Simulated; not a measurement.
# Electron–phonon scattering in NbAl2 in the AlB2 type

The plan: relax NbAl2 in the AlB2 type, check its phonons, and, if the lattice is stable, compute its Eliashberg function and ρ(T).

Program: an electronic-structure code. Level of theory: DFT PBEsol, scalar-relativistic, plane waves, PAW; PAW set soft_1. Results are calculated unless marked as measured.

The structure was built from a prototype and need not be the compound's stable phase.

## (1) The structure

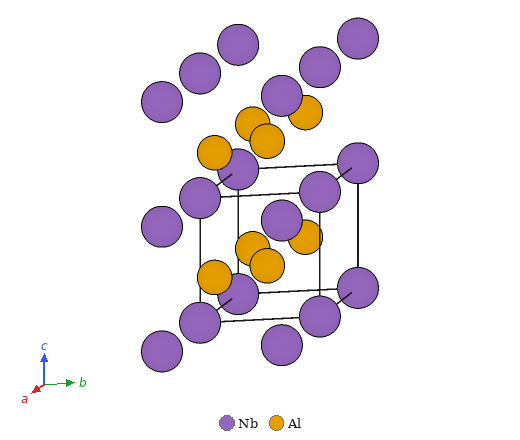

Start, viewed slightly off an axis; niobium purple, aluminium orange. 2×1×2 cells are drawn. Some periodic images of atoms are drawn too.

## (2) Relaxing cell and atoms

The structure is brought to rest under this functional.

Input file input.yaml:

```yaml
crystal:
  lattice:
    - [3.83239, 0.0, 0.0]
    - [-1.9162, 3.31895, 0.0]
    - [0.0, 0.0, 4.02401]
  atoms:
    - { symbol: Nb, position: [0.0, 0.0, 0.0] }
    - { symbol: Al, position: [0.33333333, 0.66666667, 0.5] }
    - { symbol: Al, position: [0.66666667, 0.33333333, 0.5] }
kpoints:
  mp_grid: { grid: [9, 9, 8] }
hamiltonian:
  xc: pbesol
  pseudopotentials: { kind: paw, paw: { folder: soft_1 }, xc_functional: pbe }
scf:
  occupations: { method: gaussian, width: 0.1 }
output:
  forces: true
  stress: true
  eigenvalues: true
relax:
  adjacent_minimum: "off"
  f_tol: 0.005
  max_steps: 80
  cell: { stress_tol: 0.05 }
```

The run is started by

```console
> dft run input.yaml --threads 4 --pin off --max-ram 12288MiB --backend cpu --events-out ev --progress --plain --runs-dir out
```

Numbers of over 12 decimals in the logs are rounded to 6 here.

Log:

```text
Engine: dft, aarch64-unknown-linux-gnu
Pseudopotentials: kind: paw
Pseudopotential: Nb, paw, valence charge 13, recommended cutoff 420 eV (normal), soft_1/Nb.paw
Pseudopotential: Al, paw, valence charge 3, recommended cutoff 420 eV (normal), soft_1/Al.paw
Functional definition: PBEsol
  exchange = pbesol_x
  correlation = pbesol_c
Crystal: 3 atoms, lattice volume = 51.183 Å³
Basis set: ecut = 420 eV, 1009 PW (Γ), exchange–correlation on 54×54×54 points (8 copies of the dense FFT grid, shifted against one another)
Bands: 14, of which v1, the nominal top of the filled ones, is band 10 counted from 1 (9 counted from 0)
Symmetry: 24 space group operations
Space group: P6/mmm (ITA 191), of the structure as read, at distance tolerance 3.7e-5 Å
k-points: 60 of 648
Non-local potential: Nb, projectors of the file, l = 0: 3, l = 1: 2, l = 2: 2, l = 3: 1
Non-local potential: Al, projectors of the file, l = 0: 2, l = 1: 2, l = 2: 1
PAW form: soft (Blöchl's): semilocal exchange-correlation on the pseudo side does not see the compensation charge
PAW frozen core: Nb, regenerated for the run's functional, and the local potential with it (the file was generated under x = pbe(κ = 0.804, μ = 0.219515), c = pbe(β = 0.066725))
PAW frozen core: Al, regenerated for the run's functional, and the local potential with it (the file was generated under x = pbe(κ = 0.804, μ = 0.219515), c = pbe(β = 0.066725))
PAW one-centre angular grid: Nb, 590 points (default); XC on 64 Gauss nodes
PAW one-centre angular grid: Al, 110 points (default); XC on 64 Gauss nodes
Initial density: superposition of atomic densities (chi_scale 0.1, normalization cell, long waves kept (reshape's long-wave potential 0.00 eV rms))
Initial wavefunctions: pseudopotential atomic-orbital guess
Functional: x = pbesol(κ = 0.804, μ = 0.123457), c = pbesol(β = 0.046)
SCF iter   1: F=—  HF=-5545.310188 eV  |F-HF|=—  |Δ(HF+E_count)|=         —  Δρ=9.14e-2  dr2=9.74e0  ethr=3.10e-3  ⟨swp⟩=5.4  Hψ=4825  notcnv=0
preconditioner: auto → none  [metal: Δε(μ)=0.036 eV  Ē_g=6.534 eV  σ=0.100 eV  W_gap=0.20  n_scr=8 (ndim 8)  ℏωp=17.2 eV  f_vac=0.000  D(μ)=2.25/eV (n_scr^D=20)  sad-step TF]
SCF iter   2: F=—  HF=-5543.977003 eV  |F-HF|=—  |Δ(HF+E_count)|=    1.33e0  Δρ=6.16e-2  dr2=4.46e0  ethr=3.10e-3  ⟨swp⟩=3.0  Hψ=2065  notcnv=0  defer=13
SCF iter   3: F=—  HF=-5543.000354 eV  |F-HF|=—  |Δ(HF+E_count)|=   9.77e-1  Δρ=6.58e-3  dr2=2.38e-2  ethr=3.10e-3  ⟨swp⟩=3.1  Hψ=1933  notcnv=0  defer=13
SCF iter   4: F=—  HF=-5542.997369 eV  |F-HF|=—  |Δ(HF+E_count)|=   2.98e-3  Δρ=2.01e-3  dr2=3.82e-3  ethr=1.25e-4  ⟨swp⟩=2.5  Hψ=1981  notcnv=0  defer=13
SCF iter   5: F=—  HF=-5542.996036 eV  |F-HF|=—  |Δ(HF+E_count)|=   1.33e-3  Δρ=5.60e-4  dr2=2.63e-4  ethr=2.01e-5  ⟨swp⟩=2.3  Hψ=1193  notcnv=0  defer=13
SCF iter   6: F=—  HF=-5542.995989 eV  |F-HF|=—  |Δ(HF+E_count)|=   4.72e-5  Δρ=7.28e-5  dr2=3.60e-6  ethr=1.38e-6  ⟨swp⟩=2.8  Hψ=1324  notcnv=0  defer=13
SCF iter   7: F=—  HF=-5542.995987 eV  |F-HF|=—  |Δ(HF+E_count)|=   1.43e-6  Δρ=1.06e-5  dr2=4.16e-8  ethr=5.26e-10  ⟨swp⟩=4.3  Hψ=3919  notcnv=0
SCF iter   8: F=-5542.995987 eV  HF=-5542.995987 eV  |F-HF|=6.00e-11  |Δ(HF+E_count)|=   1.43e-9  Δρ=8.56e-7  dr2=1.10e-10  ethr=2.19e-10  ⟨swp⟩=2.0  Hψ=2693  notcnv=0
the search or the solves at the SCF's close seem to have found levels that the self-consistency loop had missed (the run counts 1). By its estimate they hold under 1e-12 electrons; where the run keeps them, the occupations were computed again with them
SCF 1 converged in 8 iterations: F = -5542.995987 eV  dr2 = 1.10e-10
  greatest PAW one-centre occupation: 0.997 electrons in one spin orbital (limit 2), on the Nb atom at site 0 (counted from 0), in its partial waves of l = 0
relax step   1: F+E_penalty+E_count = -5542.99598727 eV  Δ(F+E_penalty+E_count) = +0.000e0 eV  max|allowed force component| = 1.452e-17 eV/Å  Δτ_max = 0.0000 Å  P = +5.193 GPa  Ω = 51.183 Å³  (8 SCF iters, dr2 threshold 1.00e-7 eV, accepted)
Crystal: 3 atoms, lattice volume = 51.017 Å³
Basis set: ecut = 420 eV, 1021 PW (Γ), exchange–correlation on 54×54×54 points (8 copies of the dense FFT grid, shifted against one another)
Initial density: handed on by an earlier stage of this run
Initial wavefunctions: those handed on with the density
iter 1 solved again at ethr=1.54e-4 eV; its pass at ethr=3.10e-3 eV (dr2=2.92e-2 eV) is discarded
SCF iter   1: F=—  HF=-5543.688621 eV  |F-HF|=—  |Δ(HF+E_count)|=         —  Δρ=5.48e-3  dr2=2.98e-2  ethr=1.54e-4  ⟨swp⟩=1.0  Hψ=5515  notcnv=0
preconditioner: auto → none  [metal: Δε(μ)=0.053 eV  Ē_g=5.786 eV  σ=0.100 eV  W_gap=0.28  n_scr=8 (ndim 8)  ℏωp=17.2 eV  f_vac=0.000  D(μ)=1.46/eV (n_scr^D=8)]
SCF iter   2: F=—  HF=-5543.682053 eV  |F-HF|=—  |Δ(HF+E_count)|=   6.57e-3  Δρ=1.89e-3  dr2=2.93e-3  ethr=1.54e-4  ⟨swp⟩=2.0  Hψ=996  notcnv=0
SCF iter   3: F=—  HF=-5543.681416 eV  |F-HF|=—  |Δ(HF+E_count)|=   6.36e-4  Δρ=3.50e-4  dr2=3.71e-5  ethr=1.54e-5  ⟨swp⟩=2.2  Hψ=1063  notcnv=0
SCF iter   4: F=—  HF=-5543.681384 eV  |F-HF|=—  |Δ(HF+E_count)|=   3.24e-5  Δρ=8.81e-5  dr2=1.85e-6  ethr=1.96e-7  ⟨swp⟩=2.2  Hψ=1133  notcnv=0
iter 5 did not close the SCF: its close was put off for the readings that it lacked (scf_convergence_deferred on its scf_iter line)
SCF iter   5: F=-5543.681384 eV  HF=-5543.681384 eV  |F-HF|=5.49e-9  |Δ(HF+E_count)|=   2.78e-7  Δρ=6.56e-6  dr2=1.33e-8  ethr=9.76e-9  ⟨swp⟩=2.1  Hψ=1160  notcnv=0
SCF iter   6: F=-5543.681384 eV  HF=-5543.681384 eV  |F-HF|=4.91e-11  |Δ(HF+E_count)|=  2.26e-10  Δρ=1.82e-6  dr2=7.46e-10  ethr=7.02e-11  ⟨swp⟩=1.9  Hψ=2524  notcnv=0
the search or the solves at the SCF's close seem to have found levels that the self-consistency loop had missed (the run counts 1). By its estimate they hold under 1e-12 electrons; where the run keeps them, the occupations were computed again with them
SCF 2 converged in 6 iterations: F = -5543.681384 eV  dr2 = 7.46e-10
relax step   2: F+E_penalty+E_count = -5543.68138436 eV  Δ(F+E_penalty+E_count) = -6.854e-1 eV  max|allowed force component| = 2.698e-17 eV/Å  Δτ_max = 0.0000 Å  P = +1.929 GPa  Ω = 51.017 Å³  energy of the carried Pulay correction = +4.061e-5 eV  (6 SCF iters, dr2 threshold 3.00e-7 eV, accepted)
Crystal: 3 atoms, lattice volume = 50.260 Å³
Basis set: ecut = 420 eV, 961 PW (Γ), exchange–correlation on 54×54×54 points (8 copies of the dense FFT grid, shifted against one another)
iter 1 solved again at ethr=1.24e-4 eV; its pass at ethr=3.10e-3 eV (dr2=2.36e-2 eV) is discarded
[...]
relax step   5: F+E_penalty+E_count = -5544.72802190 eV  Δ(F+E_penalty+E_count) = -2.176e-1 eV  max|allowed force component| = 1.850e-17 eV/Å  Δτ_max = 0.0000 Å  P = +1.761 GPa  Ω = 48.147 Å³  energy of the carried Pulay correction = +4.642e-4 eV  (6 SCF iters, dr2 threshold 3.00e-7 eV, accepted)
relax step   6: F+E_penalty+E_count = -5544.97337881 eV  Δ(F+E_penalty+E_count) = -2.454e-1 eV  max|allowed force component| = 3.084e-17 eV/Å  Δτ_max = 0.0000 Å  P = -2.039 GPa  Ω = 48.890 Å³  energy of the carried Pulay correction = +3.866e-4 eV  (6 SCF iters, dr2 threshold 3.00e-7 eV, accepted)
relax step   7: F+E_penalty+E_count = -5545.17597393 eV  Δ(F+E_penalty+E_count) = -2.026e-1 eV  max|allowed force component| = 1.927e-17 eV/Å  Δτ_max = 0.0000 Å  P = +3.016 GPa  Ω = 46.924 Å³  energy of the carried Pulay correction = +6.643e-4 eV  (6 SCF iters, dr2 threshold 3.00e-7 eV, accepted)
relax step   8: F+E_penalty+E_count = -5545.14991481 eV  Δ(F+E_penalty+E_count) = +2.606e-2 eV  max|allowed force component| = 5.011e-18 eV/Å  Δτ_max = 0.0000 Å  P = +4.739 GPa  Ω = 46.711 Å³  energy of the carried Pulay correction = +7.150e-4 eV  (6 SCF iters, dr2 threshold 3.00e-7 eV, rejected (line search))
relax step   9: F+E_penalty+E_count = -5545.22599798 eV  Δ(F+E_penalty+E_count) = -5.002e-2 eV  max|allowed force component| = 1.696e-17 eV/Å  Δτ_max = 0.0000 Å  P = -0.806 GPa  Ω = 48.131 Å³  energy of the carried Pulay correction = +5.113e-4 eV  (7 SCF iters, accepted)
relax step  10: F+E_penalty+E_count = -5545.22952237 eV  Δ(F+E_penalty+E_count) = -3.524e-3 eV  max|allowed force component| = 3.315e-17 eV/Å  Δτ_max = 0.0000 Å  P = +0.057 GPa  Ω = 47.873 Å³  energy of the carried Pulay correction = +5.480e-4 eV  (6 SCF iters, dr2 threshold 3.00e-7 eV, accepted)
relax step  11: F+E_penalty+E_count = -5545.22952611 eV  Δ(F+E_penalty+E_count) = -3.743e-6 eV  max|allowed force component| = 1.234e-17 eV/Å  Δτ_max = 0.0000 Å  P = +0.010 GPa  Ω = 47.890 Å³  energy of the carried Pulay correction = +5.458e-4 eV  (7 SCF iters, accepted)
relax step  12: F+E_penalty+E_count = -5545.24241271 eV  Δ(F+E_penalty+E_count) = -1.289e-2 eV  max|allowed force component| = 6.168e-18 eV/Å  Δτ_max = 0.0000 Å  P = +0.337 GPa  Ω = 47.890 Å³  stress off target by 4.99e-1 GPa  SCF on the basis re-selected at this cell (its energy is not comparable with the rows above)  (6 SCF iters)
relax step  13: F+E_penalty+E_count = -5545.24267677 eV  Δ(F+E_penalty+E_count) = -2.641e-4 eV  max|allowed force component| = 2.853e-17 eV/Å  Δτ_max = 0.0000 Å  P = +0.017 GPa  Ω = 48.012 Å³  energy of the carried Pulay correction = -1.573e-5 eV  (6 SCF iters, dr2 threshold 3.00e-7 eV, accepted)
iter 1 solved again at ethr=1.57e-8 eV; its pass at ethr=3.10e-3 eV (dr2=2.99e-6 eV) is discarded
SCF iter   1: F=—  HF=-5545.242715 eV  |F-HF|=—  |Δ(HF+E_count)|=         —  Δρ=2.55e-6  dr2=9.19e-10  ethr=1.57e-8  ⟨swp⟩=3.1  Hψ=7121  notcnv=0
preconditioner: auto → none  [metal: Δε(μ)=0.016 eV  Ē_g=6.168 eV  σ=0.100 eV  W_gap=0.09  n_scr=8 (ndim 8)  ℏωp=17.8 eV  f_vac=0.000  D(μ)=2.12/eV (n_scr^D=26)]
SCF iter   2: F=—  HF=-5545.242691 eV  |F-HF|=—  |Δ(HF+E_count)|=   2.44e-5  Δρ=1.26e-6  dr2=3.63e-10  ethr=4.84e-12  ⟨swp⟩=3.0  Hψ=1579  notcnv=0
SCF iter   3: F=—  HF=-5545.242691 eV  |F-HF|=—  |Δ(HF+E_count)|=  1.73e-11  Δρ=8.50e-7  dr2=1.09e-10  ethr=1.91e-12  ⟨swp⟩=1.0  Hψ=840  notcnv=0
iter 4 did not close the SCF: its close was put off for the readings that it lacked (scf_convergence_deferred on its scf_iter line)
SCF iter   4: F=-5545.242691 eV  HF=-5545.242691 eV  |F-HF|=9.09e-13  |Δ(HF+E_count)|=  6.37e-11  Δρ=9.12e-8  dr2=2.29e-12  ethr=1.00e-12  ⟨swp⟩=1.6  Hψ=998  notcnv=0
iter 5 did not close the SCF: its close was put off for the readings that it lacked (scf_convergence_deferred on its scf_iter line)
SCF iter   5: F=-5545.242691 eV  HF=-5545.242691 eV  |F-HF|=0.00e0  |Δ(HF+E_count)|=  1.82e-12  Δρ=5.05e-8  dr2=1.27e-12  ethr=1.00e-12  ⟨swp⟩=1.0  Hψ=840  notcnv=0
iter 6 did not close the SCF: its close was put off for the readings that it lacked (scf_convergence_deferred on its scf_iter line)
SCF iter   6: F=-5545.242691 eV  HF=-5545.242691 eV  |F-HF|=1.82e-12  |Δ(HF+E_count)|=    0.00e0  Δρ=1.84e-8  dr2=1.58e-13  ethr=1.00e-12  ⟨swp⟩=1.0  Hψ=840  notcnv=0
iter 7 did not close the SCF: its close was put off for the readings that it lacked (scf_convergence_deferred on its scf_iter line)
SCF iter   7: F=-5545.242691 eV  HF=-5545.242691 eV  |F-HF|=3.64e-12  |Δ(HF+E_count)|=  1.82e-12  Δρ=4.77e-9  dr2=1.07e-14  ethr=1.00e-12  ⟨swp⟩=1.0  Hψ=840  notcnv=0
SCF iter   8: F=-5545.242691 eV  HF=-5545.242691 eV  |F-HF|=1.82e-12  |Δ(HF+E_count)|=  1.82e-12  Δρ=1.87e-9  dr2=1.57e-15  ethr=1.00e-12  ⟨swp⟩=2.0  Hψ=2149  notcnv=0
SCF 14 converged in 8 iterations: F = -5545.242691 eV  dr2 = 1.57e-15
relax step  14: F+E_penalty+E_count = -5545.24269093 eV  Δ(F+E_penalty+E_count) = -1.416e-5 eV  max|allowed force component| = 2.660e-17 eV/Å  Δτ_max = 0.0000 Å  P = +0.018 GPa  Ω = 48.012 Å³  stress off target by 3.29e-2 GPa  SCF on the basis re-selected at this cell (its energy is not comparable with the rows above)  (8 SCF iters)
basis re-selected at this cell: Δ(F+E_penalty+E_count) = -1.416e-5 eV, ΔP = +0.001 GPa vs the last step (what re-selecting the basis moved, of the pressure what is left beyond the Pulay correction that the steps carried, after the strain that the cell walked since its last selection, with what the two solves' SCF thresholds leave and, on support functions, any second-order correction that the steps lacked; it is no m [...]
SCF converged after 8 iterations
Free energy (F): -5545.242691 eV
Harris-Foulkes:  -5545.242691 eV  (|F-HF|=1.82e-12)
Internal energy: -5545.232074 eV  (E = F + TS)
E sigma→0 (E₀):  -5545.237382 eV
Entropy (-TS):   -0.010617 eV (-3.539 meV/atom)
Fermi energy:    12.078499 eV
--- Per-component energies (eV) ---
  E_band       = -99.917614
  E_kinetic    = 420.644249
  E_local      = -1037.140105  (includes V_loc(G=0)·N_el)
  E_nonlocal   = 117.748934
  E_hartree    = 392.625750
  E_xc         = -240.578187
  E_vxc        = -260.258427  (∫ρ·V_xc dr)
  E_paw        = -3940.495562  (= ΣΔE_a)
  E_vpaw       = -126.163800  (= ΣTr[D̂ρ^β])
  E_aug_tail   = 0.000035  (compensation charges beyond the density's cutoff)
  E_ewald      = -1258.264175
  E_core_change = 0.226988  (= ΣΔE_core)
  E_smearing   = -0.010617  (= −TS)
  E_closure    = -0.000000  (closes the sum)
  Σ components = -5545.242691   (vs F -5545.242691, Δ=0.00e0)
--- Forces (eV/Å), atoms counted from 1 ---
  atom   1  Nb     0.00000000     0.00000000     0.00000000
  atom   2  Al     0.00000000    -0.00000000     0.00000000
  atom   3  Al    -0.00000000     0.00000000     0.00000000
  max |Σ_I F_I| component: 1.32e-31 eV/Å
--- Stress (GPa, compression-positive) ---
        0.032854       0.000000       0.000000
        0.000000       0.032854       0.000000
        0.000000       0.000000      -0.012466
  P = ⅓ Tr σ = 0.0177 GPa (0.177 kbar)
--- Band table (eV; the first three rows and the last of 60) ---
  k-point 0: bands = [... 6 lower, 8.4738, 9.8139, 11.3674, 13.2900, 13.2900, 14.9649, 14.9649, 17.2711]
  k-point 1: bands = [... 6 lower, 8.7209, 10.3057, 11.6410, 12.2910, 12.2910, 15.9397, 15.9397, 16.9382]
  k-point 2: bands = [... 6 lower, 9.4485, 10.7109, 10.9475, 10.9475, 12.4316, 15.1795, 16.2008, 16.2008]
  k-point 59: bands = [... 6 lower, 9.3557, 9.3557, 11.0371, 11.9443, 14.0534, 14.0534, 14.4537, 14.4537]
--- Relaxed structure (12 steps of the walk, 11 accepted, 2 SCFs on fresh bases) ---
  F+E_penalty+E_count = -5545.24269093 eV   max|allowed force component| = 2.660e-17 eV/Å   (the final SCF, on the basis selected at the relaxed cell)
  cell:  # Å, volume = 48.0122 Å³
    - [4.448005, 3.350462371091354e-6, 0.0]
    - [-2.224005, 3.852084, 0.0]
    - [0.0, 0.0, 2.802146]
  atoms:
    - { symbol: Nb, position: [0, 0, 0.0] }
    - { symbol: Al, position: [0.333333, 0.666667, 0.5] }
    - { symbol: Al, position: [0.666667, 0.333333, 0.5] }
```

Elapsed: 8.5 s, on 4 threads of Arm Neoverse V2, shared host; peak memory 0.37 GiB; 30 s of CPU time.

Step by step:

```csv
step,energy less that of the first step (eV),largest force component (eV/Å),pressure (GPa),volume (Å³)
1,0.0000,0.0000,5.19,51.18
2,-0.6854,0.0000,1.93,51.02
3,-1.1706,0.0000,0.76,50.26
4,-1.5144,0.0000,0.89,49.21
5,-1.7320,0.0000,1.76,48.15
6,-1.9774,0.0000,-2.04,48.89
7,-2.1800,0.0000,3.02,46.92
8,-2.1539,0.0000,4.74,46.71
9,-2.2300,0.0000,-0.81,48.13
10,-2.2335,0.0000,0.06,47.87
11,-2.2335,0.0000,0.01,47.89
12*,-2.2464,0.0000,0.34,47.89
13,-2.2467,0.0000,0.02,48.01
14*,-2.2467,0.0000,0.02,48.01
```

Relaxation steps marked * repeat the geometry before them on a plane-wave basis chosen anew for their cell, so energy and pressure can jump there. Relaxation step 8 was tried and not accepted.

The run keeps the 24 symmetry operations that it works with, so distortions that break them were not tested.

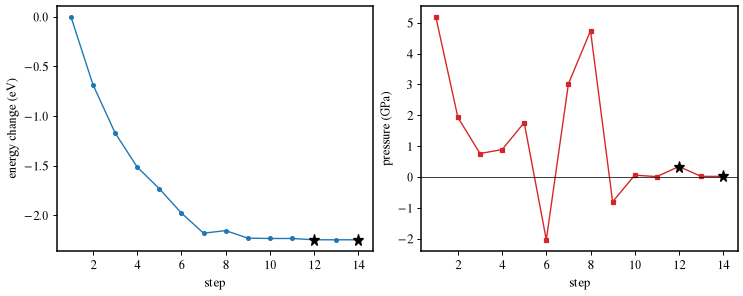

Energy and pressure along the relaxation. Stars mark steps on a basis chosen anew.

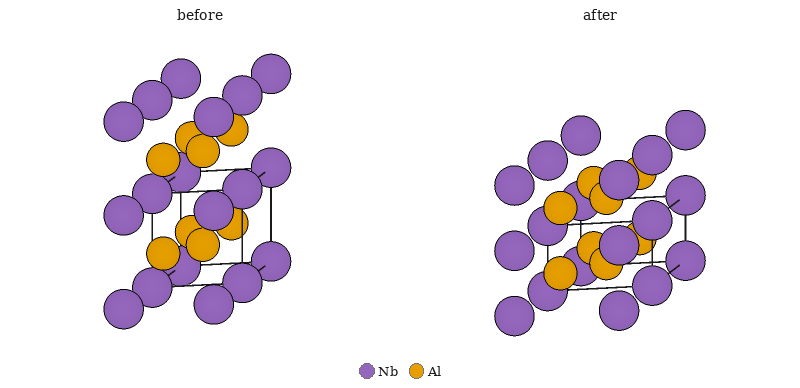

The structure before and after the relaxation, drawn at the same scale.

```csv
cell as run,before,after,change
a (Å),3.832,4.448,+16.1 %
b (Å),3.832,4.448,+16.1 %
c (Å),4.024,2.802,-30.4 %
volume (Å³/atom),17.06,16.00,-6.2 %
```

The relaxed structure:

```xyz
3
Lattice="4.4480 0.0000 0.0000 -2.2240 3.8521 0.0000 0.0000 0.0000 2.8021" Properties=species:S:1:pos:R:3 pbc="T T T"
Nb    0.0000    0.0000    0.0000
Al    0.0000    2.5681    1.4011
Al    2.2240    1.2840    1.4011
```

Numbers from this step:

| Quantity | Value |
| --- | --- |
| pressure | 0.01775 GPa |
| volume per atom | 16.00 Å³/atom |
| metallic on mesh | yes |
| gap on the k-mesh | 0 eV |

The largest force is now zero by symmetry and the largest stress component 0.033 GPa.

## (3) Relaxing tightly for phonons

No force is left; the cell is relaxed once more with another smearing and tight thresholds.

input.yaml, the sections that differ from step 2:

```yaml
crystal:
  lattice:
    - [4.4480048895, 3.3505e-06, 0.0]
    - [-2.2240053464, 3.8520835553, 0.0]
    - [0.0, 0.0, 2.8021456708]
  atoms:
    - { symbol: Nb, position: [0.0, 0.0, 0.0] }
    - { symbol: Al, position: [0.3333333333, 0.6666666667, 0.5] }
    - { symbol: Al, position: [0.6666666667, 0.3333333333, 0.5] }
kpoints:
  mp_grid: { grid: [9, 9, 10] }
scf:
  occupations: { method: methfessel_paxton, width: 0.2 }
relax:
  adjacent_minimum: "off"
  f_tol: 0.001
  max_steps: 60
  cell: { stress_tol: 0.01 }
# hamiltonian, output: as in step 2
```

Log:

```text
[the first part of the log is left out]
  E_paw        = -3940.504714  (= ΣΔE_a)
  E_vpaw       = -126.175322  (= ΣTr[D̂ρ^β])
  E_aug_tail   = 0.000035  (compensation charges beyond the density's cutoff)
  E_ewald      = -1257.937058
  E_core_change = 0.226988  (= ΣΔE_core)
  E_smearing   = -0.003587  (= −TS)
  E_closure    = -0.000000  (closes the sum)
  Σ components = -5545.238955   (vs F -5545.238955, Δ=0.00e0)
[...]
--- Stress (GPa, compression-positive) ---
        0.000141      -0.000000       0.000000
       -0.000000       0.000141       0.000000
        0.000000       0.000000      -0.000047
  P = ⅓ Tr σ = 0.0001 GPa (0.001 kbar)
--- Band table (eV; the first three rows and the last of 72) ---
[...]
--- Relaxed structure (4 steps of the walk, 4 accepted, 1 SCFs on fresh bases) ---
[...]
cell:  # Å, volume = 48.0354 Å³
    - [4.449857, 3.3519136279676102e-6, 0]
    - [-2.224931, 3.853688, 0]
    - [0, 0, 2.801163]
  atoms:
    - { symbol: Nb, position: [0, 0, 0.0] }
    - { symbol: Al, position: [0.333333, 0.666667, 0.5] }
    - { symbol: Al, position: [0.666667, 0.333333, 0.5] }
```

Run time: 3.1 s. Hardware: 4 threads; peak memory 0.37 GiB.

Little changed from the start: no atom moved by 0.005 Å and no cell edge by 0.1 %.

This step gave:

```yaml
pressure: 7.81e-5 GPa
volume_per_atom: 16.01 Å³/atom
```

The largest force is now zero by symmetry and the largest stress component 1.4e-4 GPa, small enough for phonons.

(Part 1 of 5 ends here.)

[Logs are printed without paths, hosts, clocks, repeated set-up lines and the standing remarks that a program may print on its own settings, such as how far it seeks lower states.]

[Hosts, paths, dates, database ids (printed as entryN), source tags and the programs' standing remarks are cut or masked in the printed files.]
